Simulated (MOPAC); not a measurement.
**Optimise calculation, with input and output: C6H3FSi**

The run: optimise calculation of C6H3FSi, SMILES C#C[Si](F)(C#C)C#C. Method and program: AM1, closed shell, COSMO solvent dmf (MOPAC 23.2.5).

The run did not end well. The geometry: force field.

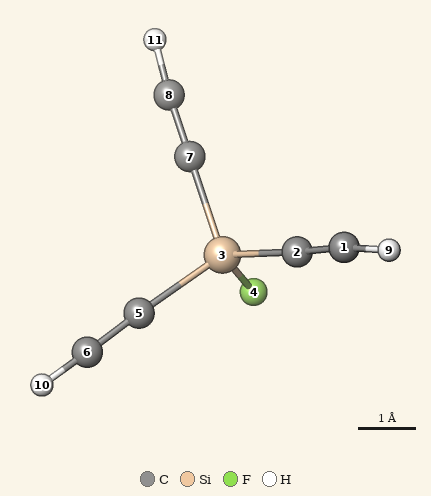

**Figure 1.** The structure (ball-and-stick view, seen at a tilt; atoms are numbered from 1 in the order of the input). Bond lengths as drawn: C–C 1.20 to 1.21 Å, C–H 1.05 to 1.10 Å, C–Si 1.90 Å and F–Si 1.51 Å.

### Input file (c6h3fsi.mop)
```
NLLSQ CYCLES=30 GNORM=0 EPS=37.2 LET AM1 AUX(PRECISION=6) T=10M THREADS=1


C  -0.71880 1 -0.05080 1  2.86920 1
C  -0.68990 1  0.03360 1  1.65840 1
Si -0.59320 1  0.10460 1 -0.23310 1
F  -1.95920 1  0.40480 1 -0.79780 1
C   0.55980 1  1.50410 1 -0.79860 1
C   1.27020 1  2.42570 1 -1.14090 1
C   0.03680 1 -1.54530 1 -0.92210 1
C   0.41170 1 -2.58320 1 -1.38390 1
H  -0.83770 1 -0.02600 1  3.96240 1
H   1.90280 1  3.20960 1 -1.43550 1
H   0.68290 1 -3.53430 1 -1.75780 1
```

### File mol.sdf
```

     RDKit          3D

 11 10  0  0  0  0  0  0  0  0999 V2000
   -0.7188   -0.0508    2.8692 C   0  0  0  0  0  0  0  0  0  0  0  0
   -0.6899    0.0336    1.6584 C   0  0  0  0  0  0  0  0  0  0  0  0
   -0.5932    0.1046   -0.2331 Si  0  0  0  0  0  4  0  0  0  0  0  0
   -1.9592    0.4048   -0.7978 F   0  0  0  0  0  0  0  0  0  0  0  0
    0.5598    1.5041   -0.7986 C   0  0  0  0  0  0  0  0  0  0  0  0
    1.2702    2.4257   -1.1409 C   0  0  0  0  0  0  0  0  0  0  0  0
    0.0368   -1.5453   -0.9221 C   0  0  0  0  0  0  0  0  0  0  0  0
    0.4117   -2.5832   -1.3839 C   0  0  0  0  0  0  0  0  0  0  0  0
   -0.8377   -0.0260    3.9624 H   0  0  0  0  0  0  0  0  0  0  0  0
    1.9028    3.2096   -1.4355 H   0  0  0  0  0  0  0  0  0  0  0  0
    0.6829   -3.5343   -1.7578 H   0  0  0  0  0  0  0  0  0  0  0  0
  2  1  3  0
  3  2  1  0
  4  3  1  0
  5  3  1  0
  6  5  3  0
  7  3  1  0
  8  7  3  0
  9  1  1  0
 10  6  1  0
 11  8  1  0
M  END
$$$$
```

Run on 1 thread of Arm Neoverse N1, 90 GiB of memory available, shared host.

Run as:
```bash
obabel mol.sdf -omop -xk "NLLSQ CYCLES=30 GNORM=0 EPS=37.2 LET AM1 AUX(PRECISION=6) T=10M THREADS=1" -O c6h3fsi.mop
mopac c6h3fsi.mop
```

### Output
```
MOPAC v23.2.5
AM1 CALCULATION RESULTS

 *  AM1        - The AM1 Hamiltonian to be used
 *  EPS=37.2   - USE COSMO IMPLICIT SOLVATION MODEL
 *  LET        - OVERRIDE SOME SAFETY CHECKS
 *  NLLSQ      - GRADIENTS TO BE MINIMIZED USING NLLSQ.
 *  THREADS=1  - MULTI-THREADING NOT USED
 *  CYCLES=    - DO A MAXIMUM OF 30 STEPS
 *  GNORM      - EXIT WHEN GRADIENT NORM DROPS BELOW 0.000
 *  AUX        - OUTPUT AUXILIARY INFORMATION
NLLSQ CYCLES=30 GNORM=0 EPS=37.2 LET AM1 AUX(PRECISION=6) T=10M THREADS=1

   ATOM   CHEMICAL          X               Y               Z
  NUMBER   SYMBOL      (ANGSTROMS)     (ANGSTROMS)     (ANGSTROMS)

     1       C         -0.71880000  *  -0.05080000  *   2.86920000  *
     2       C         -0.68990000  *   0.03360000  *   1.65840000  *
     3      Si         -0.59320000  *   0.10460000  *  -0.23310000  *
     4       F         -1.95920000  *   0.40480000  *  -0.79780000  *
     5       C          0.55980000  *   1.50410000  *  -0.79860000  *
     6       C          1.27020000  *   2.42570000  *  -1.14090000  *
     7       C          0.03680000  *  -1.54530000  *  -0.92210000  *
     8       C          0.41170000  *  -2.58320000  *  -1.38390000  *
     9       H         -0.83770000  *  -0.02600000  *   3.96240000  *
    10       H          1.90280000  *   3.20960000  *  -1.43550000  *
    11       H          0.68290000  *  -3.53430000  *  -1.75780000  *

          CARTESIAN COORDINATES

    NO.       ATOM           X           Y           Z

     1         C         -0.7188     -0.0508      2.8692
     2         C         -0.6899      0.0336      1.6584
     3        Si         -0.5932      0.1046     -0.2331
     4         F         -1.9592      0.4048     -0.7978
     5         C          0.5598      1.5041     -0.7986
     6         C          1.2702      2.4257     -1.1409
     7         C          0.0368     -1.5453     -0.9221
     8         C          0.4117     -2.5832     -1.3839
     9         H         -0.8377     -0.0260      3.9624
    10         H          1.9028      3.2096     -1.4355
    11         H          0.6829     -3.5343     -1.7578

           Empirical Formula: C6 H3 Si F  =    11 atoms

      MOLECULAR POINT GROUP   :   Cs

      RHF CALCULATION, NO. OF DOUBLY OCCUPIED LEVELS = 19

      Transition state refinement using NLLSQ
 CYCLE:     1 TIME:   0.082 TIME LEFT: 10.00M  GRAD.:    82.525 HEAT:  32.09573
 CYCLE:     2 TIME:   0.027 TIME LEFT: 10.00M  GRAD.:    70.166 HEAT:  30.98903
 CYCLE:     3 TIME:   0.035 TIME LEFT: 10.00M  GRAD.:    68.724 HEAT:  30.81437
 CYCLE:     4 TIME:   0.047 TIME LEFT: 10.00M  GRAD.:    68.371 HEAT:  30.77072
 CYCLE:     5 TIME:   0.027 TIME LEFT: 10.00M  GRAD.:    66.026 HEAT:  30.00073
 CYCLE:     6 TIME:   0.035 TIME LEFT: 10.00M  GRAD.:    61.362 HEAT:  27.73506
 CYCLE:     7 TIME:   0.027 TIME LEFT: 10.00M  GRAD.:    58.714 HEAT:  27.41365
 CYCLE:     8 TIME:   0.027 TIME LEFT:  9.99M  GRAD.:    58.421 HEAT:  27.38934
 CYCLE:     9 TIME:   0.027 TIME LEFT:  9.99M  GRAD.:    57.324 HEAT:  26.98074
 CYCLE:    10 TIME:   0.047 TIME LEFT:  9.99M  GRAD.:    43.746 HEAT:  19.62223
 CYCLE:    11 TIME:   0.035 TIME LEFT:  9.99M  GRAD.:    25.338 HEAT:  18.24115
 CYCLE:    12 TIME:   0.027 TIME LEFT:  9.99M  GRAD.:    25.327 HEAT:  18.23948
 CYCLE:    13 TIME:   0.027 TIME LEFT:  9.99M  GRAD.:    23.713 HEAT:  18.25886
 CYCLE:    14 TIME:   0.023 TIME LEFT:  9.99M  GRAD.:    23.099 HEAT:  18.20999
 CYCLE:    15 TIME:   0.027 TIME LEFT:  9.99M  GRAD.:    23.088 HEAT:  18.20888
 CYCLE:    16 TIME:   0.035 TIME LEFT:  9.99M  GRAD.:    23.084 HEAT:  18.20977
 CYCLE:    17 TIME:   0.023 TIME LEFT:  9.99M  GRAD.:    23.066 HEAT:  18.19454
 CYCLE:    18 TIME:   0.035 TIME LEFT:  9.99M  GRAD.:    21.111 HEAT:  17.95318
 CYCLE:    19 TIME:   0.023 TIME LEFT:  9.99M  GRAD.:    20.599 HEAT:  17.91488
 CYCLE:    20 TIME:   0.027 TIME LEFT:  9.99M  GRAD.:    20.597 HEAT:  17.91496
 CYCLE:    21 TIME:   0.035 TIME LEFT:  9.99M  GRAD.:    17.823 HEAT:  17.48718
 CYCLE:    22 TIME:   0.027 TIME LEFT:  9.99M  GRAD.:    15.896 HEAT:  17.40953
 CYCLE:    23 TIME:   0.035 TIME LEFT:  9.99M  GRAD.:    15.165 HEAT:  17.31468
 CYCLE:    24 TIME:   0.031 TIME LEFT:  9.99M  GRAD.:    15.163 HEAT:  17.31460
 CYCLE:    25 TIME:   0.043 TIME LEFT:  9.99M  GRAD.:    11.747 HEAT:  16.86714
 CYCLE:    26 TIME:   0.027 TIME LEFT:  9.99M  GRAD.:     9.888 HEAT:  16.79644
 CYCLE:    27 TIME:   0.027 TIME LEFT:  9.98M  GRAD.:     9.649 HEAT:  16.78599
 CYCLE:    28 TIME:   0.023 TIME LEFT:  9.98M  GRAD.:     9.622 HEAT:  16.78676
 CYCLE:    29 TIME:   0.027 TIME LEFT:  9.98M  GRAD.:     9.072 HEAT:  16.75866
 CYCLE:    30 TIME:   0.023 TIME LEFT:  9.98M  GRAD.:     8.966 HEAT:  16.74832

          - - - - - - - TIME UP - - - - - - -

           - THE CALCULATION IS BEING DUMPED TO DISK
             RESTART IT USING THE KEY-WORD "RESTART"

          CURRENT VALUE OF GEOMETRY

 NLLSQ CYCLES=30 GNORM=0 EPS=37.2 LET AM1 AUX(PRECISION=6) T=10M THREADS=1

  C    -0.72050607 +1  -0.00763844 +1   2.73756989 +1
  C    -0.59552498 +1   0.02324735 +1   1.53908496 +1
 Si    -0.47300399 +1   0.08855038 +1  -0.18823104 +1
  F    -1.96344261 +1   0.38929999 +1  -0.77934363 +1
  C     0.54065002 +1   1.39336209 +1  -0.70956582 +1
  C     1.21730911 +1   2.31479026 +1  -1.08881995 +1
  C     0.04363674 +1  -1.42669182 +1  -0.84509928 +1
  C     0.36681540 +1  -2.48684708 +1  -1.31447047 +1
  H    -0.81974943 +1  -0.03575683 +1   3.80316264 +1
  H     1.82410981 +1   3.13001343 +1  -1.41479690 +1
  H     0.65949160 +1  -3.42902184 +1  -1.72868968 +1

 *                    *
 * JOB ENDED NORMALLY *
 *                    *

 TOTAL JOB TIME:             0.99 SECONDS

 == MOPAC DONE ==
```

### What the run reported

```json
{"quantity": "outcome", "value": "not converged"}
{"quantity": "basis functions", "value": "35"}
{"quantity": "wall time", "value": "1 s"}
{"quantity": "peak memory", "value": "0.11 GiB"}
```

Settings chosen away from the usual ones: cycles; gnorm; opt. The run did not converge. Its last values are not results.
